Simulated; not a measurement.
# Geometry relaxation of C3H3F3

- system: C3H3F3
- method: HF/LANL2DZ, RHF

Figures and captions count atoms from 1; the log counts them from 0 in places.

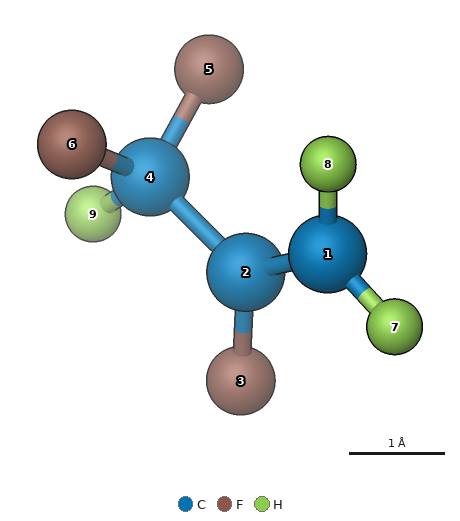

Figure 1. The input geometry (ball-and-stick view, seen at a tilt; atoms are numbered from 1 in the order of the input). Bond lengths as drawn: C–C 1.32 to 1.49 Å, C–F 1.33 to 1.35 Å and C–H 1.08 to 1.09 Å.

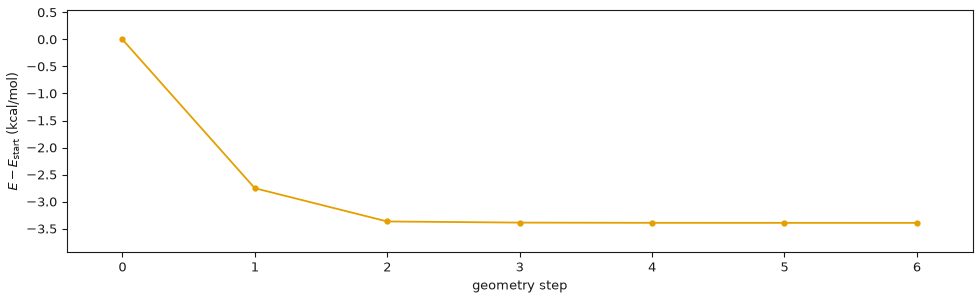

Figure 2. Progress of the relaxation, step by step (the first geometry is step 0 here and step 1 in the log).

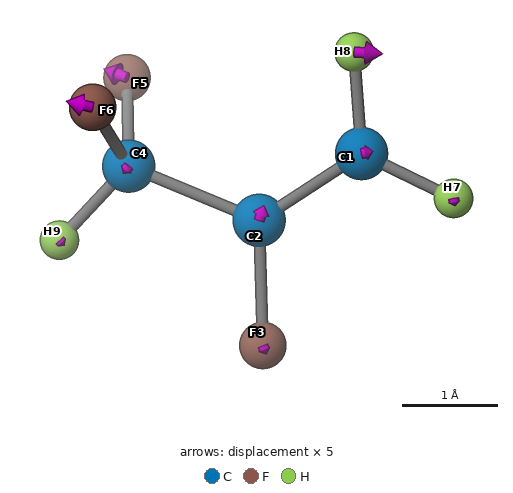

Figure 3. The starting structure with the displacements as pink arrows, magnified 5 times (ball-and-stick view, seen at a tilt). The two geometries are laid on each other by the best rigid fit. H8 moves most after the best rigid fit: 0.063 Å. Largest moves by element: H 0.063 Å, F 0.060 Å, C 0.035 Å. Among the contacts that change: C2–F3 1.331 → 1.384 Å, C4–F5 1.354 → 1.395 Å, C4–H9 1.094 → 1.074 Å, C1–H7 1.082 → 1.071 Å. Among the angles that change: C1–C2–C4 124.7° → 128.2°, F3–C2–C4 113.0° → 110.7°. Over 6 geometry steps the energy falls by 3.39 kcal/mol. The largest force component goes from 2.2 to 0.0038 eV/Å. (Atoms are counted from 1 in the order of the input.)

These pictures come from the run below.

**Input**
```yaml
crystal:
  periodic: [false, false, false]
  atoms:
    - {symbol: C, position_ang: [1.734299, 0.110170, -0.483912]}
    - {symbol: C, position_ang: [0.491700, -0.097600, -0.095400]}
    - {symbol: F, position_ang: [0.076483, -1.277717, 0.358860]}
    - {symbol: C, position_ang: [-0.589200, 0.934000, -0.111600]}
    - {symbol: F, position_ang: [-0.775800, 1.400300, -1.369200]}
    - {symbol: F, position_ang: [-0.241400, 1.992100, 0.658700]}
    - {symbol: H, position_ang: [2.472864, -0.679158, -0.448103]}
    - {symbol: H, position_ang: [2.026658, 1.085668, -0.846114]}
    - {symbol: H, position_ang: [-1.534000, 0.524700, 0.256900]}
basis:
  gaussian: {orbitals: LANL2DZ.json}
magnetization: {spin_polarized: false}
hamiltonian: {xc: hf}
relax: {}
```

Command:
```bash
dft run molecule.yaml --threads 1 --pin off --max-ram 2610MiB --events-out events.jsonl --progress --plain --runs-dir runs
```

**Output**
```
The last accepted step is kept in runs//last_step.txt (removed where the run ends without a failure and the disk answers)
Functional definition: HF
  name "HF"
  exchange = exact_x
  correlation = 0
767 factors; integrals over basis functions are off by at most 3.2e-4 eV
mean field evaluation 1: about -11250.4535 eV, gradient 3.6e1 eV
mean field evaluation 2: about -11250.7963 eV, gradient 3.6e1 eV
mean field evaluation 4: about -11254.2458 eV, gradient 3.2e0 eV
mean field evaluation 8: about -11254.2965 eV, gradient 3.4e-4 eV
mean field -11254.29650621 eV, -413.5877681672 hartree, gradient 2.1e-5 eV, S^2 0.000000; 0 other end points of the search recorded, 0 dependent functions left out
the calculation of the forces begins
reference -11254.29650621 eV, -413.5877681672 hartree; 24, 24 occupied and 36, 36 virtual orbitals, 767 factors
relax step   1: F+E_penalty+E_count = -11254.29650621 eV  Δ(F+E_penalty+E_count) = +0.000e0 eV  max|allowed force component| = 2.220e0 eV/Å  Δτ_max = 0.0000 Å  (35 SCF iters, accepted)
these checks for a lower state are left out or cut short: starts, cluster_reference, orbital_swaps, neighbouring_geometries, increment
767 factors; integrals over basis functions are off by at most 3.3e-4 eV
mean field evaluation 16: about -11254.4158 eV, gradient 7.4e-3 eV
mean field -11254.41581018 eV, -413.5921525072 hartree, gradient 2.4e-5 eV, S^2 0.000000; 0 other end points of the search recorded, 0 dependent functions left out
the calculation of the forces begins
reference -11254.41581018 eV, -413.5921525072 hartree; 24, 24 occupied and 36, 36 virtual orbitals, 767 factors
relax step   2: F+E_penalty+E_count = -11254.41581018 eV  Δ(F+E_penalty+E_count) = -1.193e-1 eV  max|allowed force component| = 1.048e0 eV/Å  Δτ_max = 0.0329 Å  (36 SCF iters, accepted)
these checks for a lower state are left out or cut short: starts, cluster_reference, orbital_swaps, neighbouring_geometries, increment
767 factors; integrals over basis functions are off by at most 3.3e-4 eV
mean field -11254.44245734 eV, -413.5931317720 hartree, gradient 2.5e-5 eV, S^2 0.000000; 0 other end points of the search recorded, 0 dependent functions left out
the calculation of the forces begins
reference -11254.44245734 eV, -413.5931317720 hartree; 24, 24 occupied and 36, 36 virtual orbitals, 767 factors
relax step   3: F+E_penalty+E_count = -11254.44245734 eV  Δ(F+E_penalty+E_count) = -2.665e-2 eV  max|allowed force component| = 2.329e-1 eV/Å  Δτ_max = 0.0238 Å  (36 SCF iters, accepted)
these checks for a lower state are left out or cut short: starts, cluster_reference, orbital_swaps, neighbouring_geometries, increment
767 factors; integrals over basis functions are off by at most 3.3e-4 eV
mean field evaluation 32: about -11254.4414 eV, gradient 8.8e-1 eV
mean field -11254.44338463 eV, -413.5931658495 hartree, gradient 2.5e-5 eV, S^2 0.000000; 0 other end points of the search recorded, 0 dependent functions left out
the calculation of the forces begins
reference -11254.44338463 eV, -413.5931658495 hartree; 24, 24 occupied and 36, 36 virtual orbitals, 767 factors
relax step   4: F+E_penalty+E_count = -11254.44338463 eV  Δ(F+E_penalty+E_count) = -9.273e-4 eV  max|allowed force component| = 5.922e-2 eV/Å  Δτ_max = 0.0070 Å  (37 SCF iters, accepted)
these checks for a lower state are left out or cut short: starts, cluster_reference, orbital_swaps, neighbouring_geometries, increment
767 factors; integrals over basis functions are off by at most 3.3e-4 eV
mean field -11254.44355616 eV, -413.5931721530 hartree, gradient 2.5e-5 eV, S^2 0.000000; 0 other end points of the search recorded, 0 dependent functions left out
the calculation of the forces begins
reference -11254.44355616 eV, -413.5931721530 hartree; 24, 24 occupied and 36, 36 virtual orbitals, 767 factors
relax step   5: F+E_penalty+E_count = -11254.44355616 eV  Δ(F+E_penalty+E_count) = -1.715e-4 eV  max|allowed force component| = 1.990e-2 eV/Å  Δτ_max = 0.0056 Å  (37 SCF iters, accepted)
these checks for a lower state are left out or cut short: starts, cluster_reference, orbital_swaps, neighbouring_geometries, increment
767 factors; integrals over basis functions are off by at most 3.3e-4 eV
mean field -11254.44357956 eV, -413.5931730131 hartree, gradient 2.5e-5 eV, S^2 0.000000; 0 other end points of the search recorded, 0 dependent functions left out
the calculation of the forces begins
reference -11254.44357956 eV, -413.5931730131 hartree; 24, 24 occupied and 36, 36 virtual orbitals, 767 factors
relax step   6: F+E_penalty+E_count = -11254.44357956 eV  Δ(F+E_penalty+E_count) = -2.341e-5 eV  max|allowed force component| = 1.627e-2 eV/Å  Δτ_max = 0.0037 Å  (37 SCF iters, accepted)
these checks for a lower state are left out or cut short: starts, cluster_reference, orbital_swaps, neighbouring_geometries, increment
767 factors; integrals over basis functions are off by at most 3.3e-4 eV
mean field evaluation 64: about -11254.4436 eV, gradient 2.6e-5 eV
mean field -11254.44358716 eV, -413.5931732924 hartree, gradient 2.5e-5 eV, S^2 0.000000; 0 other end points of the search recorded, 0 dependent functions left out
the calculation of the forces begins
reference -11254.44358716 eV, -413.5931732924 hartree; 24, 24 occupied and 36, 36 virtual orbitals, 767 factors
relax step   7: F+E_penalty+E_count = -11254.44358716 eV  Δ(F+E_penalty+E_count) = -7.600e-6 eV  max|allowed force component| = 3.791e-3 eV/Å  Δτ_max = 0.0011 Å  (37 SCF iters, accepted)
767 factors; integrals over basis functions are off by at most 3.3e-4 eV
mean field -11254.44358716 eV, -413.5931732924 hartree, gradient 2.5e-5 eV, S^2 0.000000; 1 other end points of the search recorded, 0 dependent functions left out
the calculation of the forces begins
reference -11254.44358716 eV, -413.5931732924 hartree; 24, 24 occupied and 36, 36 virtual orbitals, 767 factors
Total energy: -11254.44358716 eV, -413.5931732924 hartree
Atom 0 at     1.759654     0.104636    -0.489029 Å, force    -0.000079     0.001691    -0.000123 eV/Å
Atom 1 at     0.512779    -0.072483    -0.108204 Å, force    -0.000053    -0.000244     0.000016 eV/Å
Atom 2 at     0.077168    -1.298267     0.364759 Å, force    -0.000938     0.000268     0.000500 eV/Å
Atom 3 at    -0.606478     0.924602    -0.104236 Å, force    -0.002715     0.003791    -0.000494 eV/Å
Atom 4 at    -0.825041     1.429836    -1.385615 Å, force     0.000119    -0.001573    -0.002566 eV/Å
Atom 5 at    -0.281420     2.032252     0.678355 Å, force     0.002103    -0.001153     0.002424 eV/Å
Atom 6 at     2.469717    -0.696004    -0.442537 Å, force     0.001217    -0.000849    -0.000081 eV/Å
Atom 7 at     2.083051     1.058264    -0.852952 Å, force     0.000098    -0.000144    -0.000049 eV/Å
Atom 8 at    -1.527825     0.509627     0.259590 Å, force     0.000247    -0.001788     0.000374 eV/Å
Dipole moment:     0.251632    -0.174580    -0.015604 e Å
```

**Trajectory as extended XYZ (Å, eV, eV/Å), 7 frames, from step=1 to step=7**
```
9
Properties=species:S:1:pos:R:3:forces:R:3 step=1 energy=-11254.29651
C     1.7343    0.1102   -0.4839    0.3217  -0.0387  -0.0737
C     0.4917   -0.0976   -0.0954    1.2043   1.7226  -0.8212
F     0.0765   -1.2777    0.3589   -0.7442  -1.8998   0.7516
C    -0.5892    0.9340   -0.1116   -1.0403  -2.2197   0.9231
F    -0.7758    1.4003   -1.3692   -0.3116   0.7506  -1.5662
F    -0.2414    1.9921    0.6587    0.3409   1.4724   0.9090
H     2.4729   -0.6792   -0.4481   -0.2494   0.3144  -0.0262
H     2.0267    1.0857   -0.8461   -0.0457  -0.3942   0.1275
H    -1.5340    0.5247    0.2569    0.5243   0.2924  -0.2240
9
Properties=species:S:1:pos:R:3:forces:R:3 step=2 energy=-11254.41581
C     1.7463    0.1061   -0.4859    0.0368  -0.1190   0.0253
C     0.5026   -0.0943   -0.0993    0.4664   0.9965  -0.4140
F     0.0749   -1.2978    0.3652   -0.3035  -0.7476   0.2983
C    -0.5969    0.9302   -0.1085   -0.3429  -1.0483   0.3970
F    -0.8004    1.4192   -1.3802   -0.0914   0.2782  -0.6051
F    -0.2605    2.0170    0.6684    0.1587   0.5549   0.3438
H     2.4761   -0.6800   -0.4488   -0.0519   0.0562  -0.0026
H     2.0470    1.0702   -0.8468   -0.0072  -0.0747   0.0234
H    -1.5276    0.5219    0.2560    0.1350   0.1038  -0.0660
9
Properties=species:S:1:pos:R:3:forces:R:3 step=3 energy=-11254.44246
C     1.7565    0.1046   -0.4881   -0.0142  -0.0506   0.0171
C     0.5112   -0.0818   -0.1051   -0.0480   0.2329  -0.0556
F     0.0724   -1.3021    0.3671   -0.0028  -0.1094   0.0335
C    -0.6058    0.9233   -0.1041    0.1242  -0.0762  -0.0106
F    -0.8156    1.4279   -1.3864   -0.0234   0.0026  -0.0304
F    -0.2724    2.0295    0.6757   -0.0072   0.0204   0.0316
H     2.4766   -0.6871   -0.4467   -0.0087  -0.0187   0.0077
H     2.0689    1.0620   -0.8506    0.0048   0.0152  -0.0045
H    -1.5304    0.5163    0.2583   -0.0246  -0.0163   0.0113
9
Properties=species:S:1:pos:R:3:forces:R:3 step=4 energy=-11254.44339
C     1.7581    0.1041   -0.4887    0.0155  -0.0124   0.0037
C     0.5122   -0.0768   -0.1070   -0.0398   0.0592  -0.0066
F     0.0741   -1.3010    0.3666    0.0158   0.0024  -0.0061
C    -0.6052    0.9242   -0.1045    0.0109  -0.0105   0.0002
F    -0.8215    1.4293   -1.3869    0.0068  -0.0088   0.0184
F    -0.2774    2.0318    0.6778   -0.0011  -0.0174  -0.0119
H     2.4737   -0.6918   -0.4448   -0.0084  -0.0080   0.0039
H     2.0757    1.0602   -0.8512    0.0037  -0.0012  -0.0033
H    -1.5281    0.5125    0.2588   -0.0035  -0.0032   0.0017
9
Properties=species:S:1:pos:R:3:forces:R:3 step=5 energy=-11254.44356
C     1.7595    0.1045   -0.4882   -0.0071   0.0067  -0.0146
C     0.5126   -0.0731   -0.1077   -0.0012  -0.0189   0.0065
F     0.0759   -1.2988    0.3651    0.0087   0.0094  -0.0023
C    -0.6062    0.9243   -0.1042    0.0003   0.0199  -0.0054
F    -0.8235    1.4296   -1.3861    0.0001  -0.0029   0.0115
F    -0.2802    2.0318    0.6788   -0.0056  -0.0087  -0.0072
H     2.4712   -0.6947   -0.4432   -0.0032  -0.0042   0.0057
H     2.0805    1.0585   -0.8536    0.0056  -0.0002   0.0059
H    -1.5282    0.5102    0.2592    0.0024  -0.0012  -0.0002
9
Properties=species:S:1:pos:R:3:forces:R:3 step=6 energy=-11254.44358
C     1.7598    0.1046   -0.4890    0.0045   0.0046  -0.0021
C     0.5129   -0.0722   -0.1081   -0.0112   0.0084  -0.0017
F     0.0770   -1.2979    0.3650    0.0008   0.0020  -0.0014
C    -0.6067    0.9250   -0.1043    0.0089  -0.0163   0.0040
F    -0.8255    1.4300   -1.3857   -0.0003  -0.0002  -0.0010
F    -0.2820    2.0325    0.6785   -0.0002   0.0007   0.0012
H     2.4695   -0.6963   -0.4430    0.0028  -0.0039   0.0021
H     2.0841    1.0580   -0.8528   -0.0044  -0.0013   0.0002
H    -1.5275    0.5087    0.2596   -0.0009   0.0061  -0.0013
9
Properties=species:S:1:pos:R:3:forces:R:3 step=7 energy=-11254.44359
C     1.7597    0.1046   -0.4890   -0.0001   0.0017  -0.0001
C     0.5128   -0.0725   -0.1082   -0.0001  -0.0002   0.0000
F     0.0772   -1.2983    0.3648   -0.0009   0.0003   0.0005
C    -0.6065    0.9246   -0.1042   -0.0027   0.0038  -0.0005
F    -0.8250    1.4298   -1.3856    0.0001  -0.0016  -0.0026
F    -0.2814    2.0323    0.6784    0.0021  -0.0012   0.0024
H     2.4697   -0.6960   -0.4425    0.0012  -0.0008  -0.0001
H     2.0831    1.0583   -0.8530    0.0001  -0.0001   0.0000
H    -1.5278    0.5096    0.2596    0.0002  -0.0018   0.0004
```

**Key numbers**

- outcome: converged
- total energy: −413.593173 hartree
- basis functions: 60
- largest force: 0.005 eV/Å
- SCF solution under orbital rotations: stable
- dipole moment: 1.47 D
- hardware: 1 thread of Intel Xeon (Granite Rapids), 96 GiB of memory available, shared host
- wall time: 7.2 s
- peak memory: 0.13 GiB
